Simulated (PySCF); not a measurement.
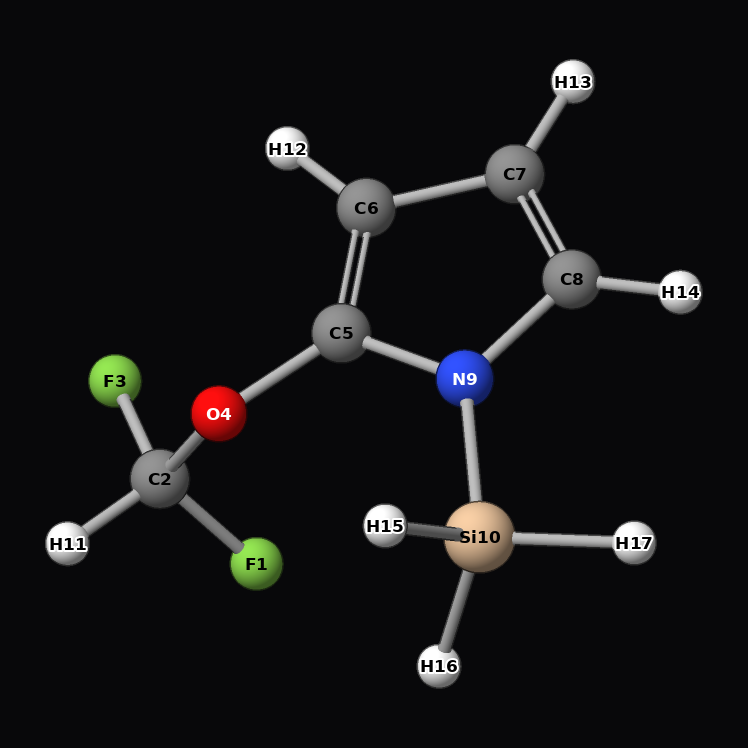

The questions are on isotropic NMR shieldings of the H atoms. Computed geometry: PBE0-D3(BJ)/def2-SVP optimisation. No frequency run is at hand to confirm it as a minimum. Properties computed with GIAO PBE0/pcSseg-1 NMR shielding, non-relativistic, IEF-PCM acetonitrile (PySCF 2.14.0).

Which H atom is the most shielded (lowest chemical shift)?

Answer. H17 (26.34 ppm).

Which H atom is the least shielded (highest chemical shift)?

Answer. H14 (24.55 ppm).

How wide is the range of H shifts?

Answer. 1.79 ppm.

Give the isotropic NMR shieldings of the H atoms atom by atom.

```csv
atom,σ (ppm)
H11,24.74
H12,24.95
H13,24.79
H14,24.55
H15,26.26
H16,26.26
H17,26.34
```

The PBE0/pcSseg-1 NMR shielding run behind this (17 atoms in its input) took 69 s of wall time on one thread of Arm Neoverse N1, with a peak memory of 1.1 GiB. The host was shared with other jobs, which can slow a run.
